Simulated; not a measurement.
**Geometry relaxation of C5F5N**

System: C5F5N, SMILES Fc1nc(F)c(F)c(F)c1F.
Method: RKS LDA/def2-SVP.

Figures and captions count atoms from 1; the log counts them from 0 in places.

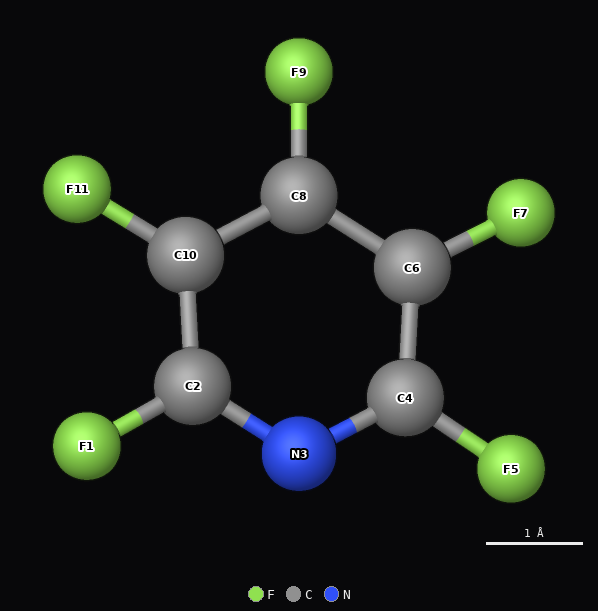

Figure 1. The structure as given in the input (ball-and-stick view, seen at a tilt; atoms are numbered from 1 in the order of the input). Bond lengths as drawn: C–C 1.41 Å, C–F 1.33 Å and C–N 1.32 Å.

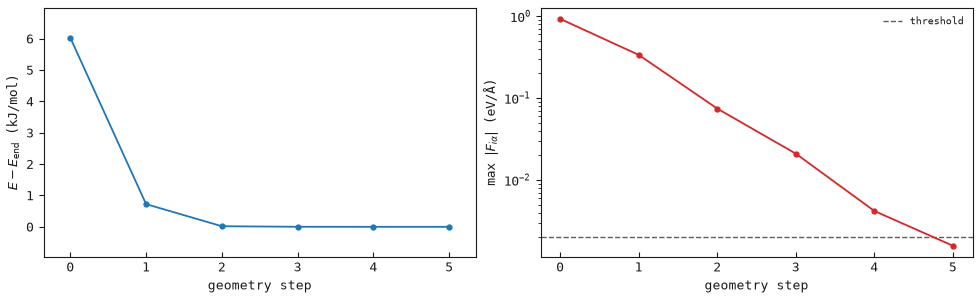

Figure 2. Progress of the relaxation, step by step (the first geometry is step 0 here and step 1 in the log).

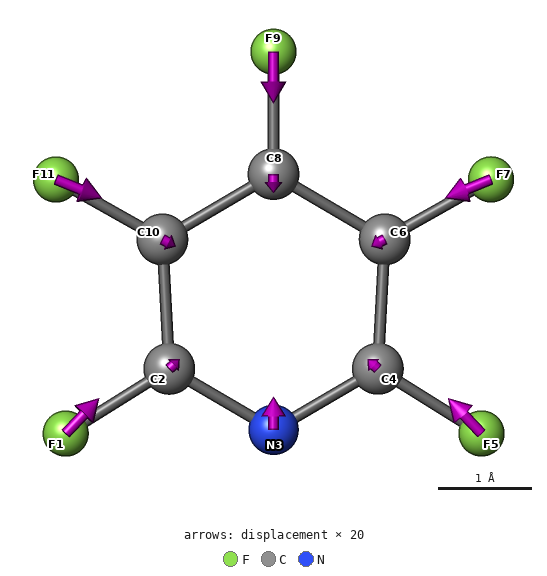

Figure 3. The starting structure with the displacements as pink arrows, magnified 20 times (ball-and-stick view, seen at a tilt). The two geometries are laid on each other by the best rigid fit. The atom that moves furthest after the best rigid fit is F9 (0.028 Å). Largest moves by element: F 0.028 Å, N 0.018 Å, C 0.010 Å. Among the contacts that change: C10–F11 1.332 → 1.314 Å, C2–N3 1.319 → 1.307 Å, C2–C10 1.406 → 1.397 Å. Over 5 geometry steps the energy falls by 6.03 kJ/mol. Largest force component: 0.93 eV/Å at the start, 0.0016 eV/Å at the end. (Atoms are counted from 1 in the order of the input.)

The input that produced these results follows, with the program's output.

Input file:
```yaml
crystal:
  periodic: [false, false, false]
  atoms:
    - { symbol: F, position_ang: [2.37101449, -1.54587244, 0.01086711] }
    - { symbol: C, position_ang: [1.19769026, -0.91319687, 0.01270144] }
    - { symbol: "N", position_ang: [0.10034579, -1.64053868, 0.08606024] }
    - { symbol: C, position_ang: [-1.07776501, -1.0484223, 0.09027245] }
    - { symbol: F, position_ang: [-2.16540632, -1.81545795, 0.16554316] }
    - { symbol: C, position_ang: [-1.238328, 0.3464177, 0.01948625] }
    - { symbol: F, position_ang: [-2.43836925, 0.92547698, 0.02507163] }
    - { symbol: C, position_ang: [-0.06894283, 1.12491719, -0.058802] }
    - { symbol: F, position_ang: [-0.14994752, 2.44792581, -0.128109] }
    - { symbol: C, position_ang: [1.18693464, 0.49055379, -0.06308416] }
    - { symbol: F, position_ang: [2.30764375, 1.20753677, -0.13651712] }
basis:
  gaussian: { orbitals: def2-SVP }
hamiltonian:
  xc: lda
relax:
  f_tol: 0.002
  max_steps: 150
```

Launch command:
```bash
dft run input.yaml --threads 4 --pin off --max-ram 10240MiB --backend cpu --events-out ev --progress --plain --runs-dir out
```

The program's output:
```
The last accepted step is kept in [file] (removed where the run ends without a failure and the disk answers)
Engine: dft, x86_64-unknown-linux-gnu
Functional definition: SPW92
  exchange = slater_x
  correlation = pw_c
1702 factors; their error is unknown
mean field evaluation 1: about -20093.4869 eV, gradient 5.2e1 eV
mean field evaluation 2: about -20081.6670 eV, gradient 8.6e1 eV
mean field evaluation 4: about -20099.0537 eV, gradient 6.9e0 eV
mean field evaluation 8: about -20099.1693 eV, gradient 5.5e-2 eV
mean field evaluation 16: about -20099.0327 eV, gradient 4.0e-4 eV
mean field -20099.03268471 eV, -738.6258275495 hartree, gradient 1.2e-5 eV, S^2 0.000000; 0 other end points of the search recorded, 0 dependent functions left out
the calculation of the forces begins
reference -20099.03270147 eV, -738.6258281652 hartree; 41, 41 occupied and 113, 113 virtual orbitals, 1702 factors
relax step   1: F+E_penalty+E_count = -20099.03268471 eV  Δ(F+E_penalty+E_count) = +0.000e0 eV  max|allowed force component| = 9.298e-1 eV/Å  Δτ_max = 0.0000 Å  (32 SCF iters, accepted)
these checks for a lower state are left out or cut short: starts, cluster_reference, orbital_swaps, neighbouring_geometries, increment
1702 factors; their error is unknown
mean field -20099.08768119 eV, -738.6278486327 hartree, gradient 1.1e-5 eV, S^2 0.000000; 0 other end points of the search recorded, 0 dependent functions left out
the calculation of the forces begins
reference -20099.08769798 eV, -738.6278492499 hartree; 41, 41 occupied and 113, 113 virtual orbitals, 1702 factors
relax step   2: F+E_penalty+E_count = -20099.08768119 eV  Δ(F+E_penalty+E_count) = -5.500e-2 eV  max|allowed force component| = 3.373e-1 eV/Å  Δτ_max = 0.0195 Å  (33 SCF iters, accepted)
these checks for a lower state are left out or cut short: starts, cluster_reference, orbital_swaps, neighbouring_geometries, increment
1702 factors; their error is unknown
mean field evaluation 32: about -20099.0950 eV, gradient 2.0e-3 eV
mean field -20099.09498477 eV, -738.6281170343 hartree, gradient 1.1e-5 eV, S^2 0.000000; 0 other end points of the search recorded, 0 dependent functions left out
the calculation of the forces begins
reference -20099.09500160 eV, -738.6281176530 hartree; 41, 41 occupied and 113, 113 virtual orbitals, 1702 factors
relax step   3: F+E_penalty+E_count = -20099.09498477 eV  Δ(F+E_penalty+E_count) = -7.304e-3 eV  max|allowed force component| = 7.447e-2 eV/Å  Δτ_max = 0.0095 Å  (34 SCF iters, accepted)
these checks for a lower state are left out or cut short: starts, cluster_reference, orbital_swaps, neighbouring_geometries, increment
1702 factors; their error is unknown
mean field -20099.09516362 eV, -738.6281236070 hartree, gradient 1.1e-5 eV, S^2 0.000000; 0 other end points of the search recorded, 0 dependent functions left out
the calculation of the forces begins
reference -20099.09518046 eV, -738.6281242257 hartree; 41, 41 occupied and 113, 113 virtual orbitals, 1702 factors
relax step   4: F+E_penalty+E_count = -20099.09516362 eV  Δ(F+E_penalty+E_count) = -1.789e-4 eV  max|allowed force component| = 2.097e-2 eV/Å  Δτ_max = 0.0015 Å  (35 SCF iters, accepted)
these checks for a lower state are left out or cut short: starts, cluster_reference, orbital_swaps, neighbouring_geometries, increment
1702 factors; their error is unknown
mean field -20099.09517973 eV, -738.6281241989 hartree, gradient 1.1e-5 eV, S^2 0.000000; 0 other end points of the search recorded, 0 dependent functions left out
the calculation of the forces begins
reference -20099.09519656 eV, -738.6281248177 hartree; 41, 41 occupied and 113, 113 virtual orbitals, 1702 factors
relax step   5: F+E_penalty+E_count = -20099.09517973 eV  Δ(F+E_penalty+E_count) = -1.611e-5 eV  max|allowed force component| = 4.179e-3 eV/Å  Δτ_max = 0.0008 Å  (35 SCF iters, accepted)
these checks for a lower state are left out or cut short: starts, cluster_reference, orbital_swaps, neighbouring_geometries, increment
1702 factors; their error is unknown
mean field -20099.09518324 eV, -738.6281243280 hartree, gradient 1.1e-5 eV, S^2 0.000000; 0 other end points of the search recorded, 0 dependent functions left out
the calculation of the forces begins
reference -20099.09520008 eV, -738.6281249468 hartree; 41, 41 occupied and 113, 113 virtual orbitals, 1702 factors
relax step   6: F+E_penalty+E_count = -20099.09518324 eV  Δ(F+E_penalty+E_count) = -3.513e-6 eV  max|allowed force component| = 1.571e-3 eV/Å  Δτ_max = 0.0008 Å  (35 SCF iters, accepted)
1702 factors; their error is unknown
mean field evaluation 64: about -20081.8187 eV, gradient 8.6e1 eV
mean field -20099.09518324 eV, -738.6281243280 hartree, gradient 1.1e-5 eV, S^2 0.000000; 1 other end points of the search recorded, 0 dependent functions left out
the calculation of the forces begins
reference -20099.09520008 eV, -738.6281249468 hartree; 41, 41 occupied and 113, 113 virtual orbitals, 1702 factors
Total energy: -20099.09520008 eV, -738.6281249468 hartree
Atom 0 at     2.351402    -1.527702     0.010533 Å, force     0.000204     0.000288    -0.000022 eV/Å
Atom 1 at     1.191596    -0.908348     0.012683 Å, force     0.000119     0.000796    -0.000129 eV/Å
Atom 2 at     0.099235    -1.622394     0.085116 Å, force    -0.000012     0.000155     0.000052 eV/Å
Atom 3 at    -1.072310    -1.042894     0.089800 Å, force    -0.000214     0.000776     0.000001 eV/Å
Atom 4 at    -2.148155    -1.795114     0.163806 Å, force    -0.000235     0.000261    -0.000020 eV/Å
Atom 5 at    -1.230625     0.342962     0.019480 Å, force     0.000272    -0.000473     0.000001 eV/Å
Atom 6 at    -2.412399     0.916753     0.024799 Å, force    -0.001140    -0.000170     0.000031 eV/Å
Atom 7 at    -0.068302     1.114457    -0.058250 Å, force    -0.000031     0.000480    -0.000034 eV/Å
Atom 8 at    -0.148197     2.419613    -0.126630 Å, force     0.000094    -0.001571     0.000097 eV/Å
Atom 9 at     1.179707     0.486209    -0.062647 Å, force    -0.000211    -0.000506     0.000034 eV/Å
Atom 10 at     2.282918     1.195798    -0.135200 Å, force     0.001153    -0.000036    -0.000010 eV/Å
Dipole moment:    -0.014869     0.242899    -0.012723 e Å
```

Trajectory as extended XYZ (Å, eV, eV/Å), 6 frames, from step=1 to step=6:
```
11
Properties=species:S:1:pos:R:3:forces:R:3 step=1 energy=-20099.03268
F     2.3710   -1.5459    0.0109   -0.7690   0.4689  -0.0019
C     1.1977   -0.9132    0.0127    0.1746  -0.3476   0.0140
N     0.1003   -1.6405    0.0861   -0.0476   0.7788  -0.0410
C    -1.0778   -1.0484    0.0903   -0.1311  -0.3658   0.0240
F    -2.1654   -1.8155    0.1655    0.7062   0.5566  -0.0522
C    -1.2383    0.3464    0.0195   -0.3487   0.1666   0.0019
F    -2.4384    0.9255    0.0251    0.8450  -0.3994  -0.0044
C    -0.0689    1.1249   -0.0588   -0.0221   0.3614  -0.0191
F    -0.1499    2.4479   -0.1281    0.0570  -0.9298   0.0488
C     1.1869    0.4906   -0.0631    0.3259   0.2068  -0.0215
F     2.3076    1.2075   -0.1365   -0.7903  -0.4966   0.0513
11
Properties=species:S:1:pos:R:3:forces:R:3 step=2 energy=-20099.08768
F     2.3557   -1.5337    0.0107   -0.2755   0.1924  -0.0018
C     1.1911   -0.9087    0.0127    0.1667  -0.2193   0.0065
N     0.0997   -1.6301    0.0855   -0.0186   0.3043  -0.0158
C    -1.0718   -1.0432    0.0898   -0.1389  -0.2374   0.0172
F    -2.1517   -1.8016    0.1643    0.2501   0.2236  -0.0199
C    -1.2317    0.3442    0.0194   -0.1909   0.0967   0.0006
F    -2.4208    0.9186    0.0249    0.3145  -0.1489  -0.0016
C    -0.0685    1.1181   -0.0584   -0.0118   0.1922  -0.0100
F    -0.1488    2.4295   -0.1271    0.0207  -0.3373   0.0177
C     1.1807    0.4876   -0.0627    0.1777   0.1187  -0.0119
F     2.2911    1.1986   -0.1356   -0.2941  -0.1851   0.0191
11
Properties=species:S:1:pos:R:3:forces:R:3 step=3 energy=-20099.09498
F     2.3500   -1.5270    0.0105    0.0090   0.0110  -0.0009
C     1.1901   -0.9075    0.0127    0.0277  -0.0668   0.0030
N     0.0994   -1.6248    0.0853   -0.0046   0.0745  -0.0040
C    -1.0709   -1.0419    0.0897   -0.0193  -0.0696   0.0044
F    -2.1469   -1.7942    0.1637   -0.0102   0.0099  -0.0002
C    -1.2300    0.3433    0.0194    0.0051   0.0074  -0.0005
F    -2.4124    0.9153    0.0249   -0.0117   0.0079  -0.0001
C    -0.0684    1.1153   -0.0583    0.0004  -0.0077   0.0003
F    -0.1482    2.4200   -0.1266   -0.0010   0.0174  -0.0009
C     1.1791    0.4865   -0.0626   -0.0060   0.0068  -0.0002
F     2.2831    1.1944   -0.1351    0.0106   0.0092  -0.0008
11
Properties=species:S:1:pos:R:3:forces:R:3 step=4 energy=-20099.09516
F     2.3515   -1.5266    0.0105    0.0057  -0.0066   0.0002
C     1.1913   -0.9083    0.0127   -0.0093  -0.0077   0.0005
N     0.0993   -1.6234    0.0852   -0.0013   0.0210  -0.0010
C    -1.0720   -1.0429    0.0898    0.0101  -0.0065   0.0001
F    -2.1484   -1.7940    0.1637   -0.0048  -0.0073   0.0005
C    -1.2303    0.3429    0.0195   -0.0056   0.0058  -0.0002
F    -2.4126    0.9158    0.0249    0.0021   0.0010  -0.0001
C    -0.0683    1.1149   -0.0583    0.0002  -0.0035   0.0002
F    -0.1482    2.4200   -0.1266    0.0002  -0.0032   0.0002
C     1.1794    0.4861   -0.0626    0.0049   0.0064  -0.0004
F     2.2832    1.1949   -0.1352   -0.0023   0.0007   0.0001
11
Properties=species:S:1:pos:R:3:forces:R:3 step=5 energy=-20099.09518
F     2.3516   -1.5272    0.0105   -0.0019  -0.0013   0.0001
C     1.1915   -0.9083    0.0127   -0.0005   0.0007   0.0003
N     0.0992   -1.6226    0.0852   -0.0001   0.0018  -0.0004
C    -1.0722   -1.0428    0.0898    0.0004   0.0008   0.0000
F    -2.1484   -1.7946    0.1638    0.0021  -0.0011   0.0001
C    -1.2305    0.3430    0.0195   -0.0026  -0.0042   0.0004
F    -2.4127    0.9160    0.0248    0.0010   0.0031  -0.0002
C    -0.0683    1.1147   -0.0583    0.0000  -0.0010   0.0000
F    -0.1482    2.4197   -0.1266   -0.0001   0.0020  -0.0001
C     1.1796    0.4863   -0.0626    0.0031  -0.0039   0.0001
F     2.2833    1.1951   -0.1352   -0.0014   0.0030  -0.0001
11
Properties=species:S:1:pos:R:3:forces:R:3 step=6 energy=-20099.09518
F     2.3514   -1.5277    0.0105    0.0002   0.0003   0.0000
C     1.1916   -0.9083    0.0127    0.0001   0.0008  -0.0001
N     0.0992   -1.6224    0.0851    0.0000   0.0002   0.0001
C    -1.0723   -1.0429    0.0898   -0.0002   0.0008   0.0000
F    -2.1482   -1.7951    0.1638   -0.0002   0.0003   0.0000
C    -1.2306    0.3430    0.0195    0.0003  -0.0005   0.0000
F    -2.4124    0.9168    0.0248   -0.0011  -0.0002   0.0000
C    -0.0683    1.1145   -0.0583    0.0000   0.0005   0.0000
F    -0.1482    2.4196   -0.1266    0.0001  -0.0016   0.0001
C     1.1797    0.4862   -0.0626   -0.0002  -0.0005   0.0000
F     2.2829    1.1958   -0.1352    0.0012   0.0000   0.0000
```

Key numbers:

| quantity | value |
| --- | --- |
| outcome | converged |
| total energy | −20099.0952 eV |
| SCF solution under orbital rotations | stable |
| largest force (length of the vector) at the end | 0.002 eV/Å |
| hardware | 4 threads of Intel Xeon @ 2.50GHz (Skylake/Cascade Lake), 189 GiB of memory available, shared host |
| wall time | 26 s (CPU time 75 s) |
| peak memory | 0.23 GiB |
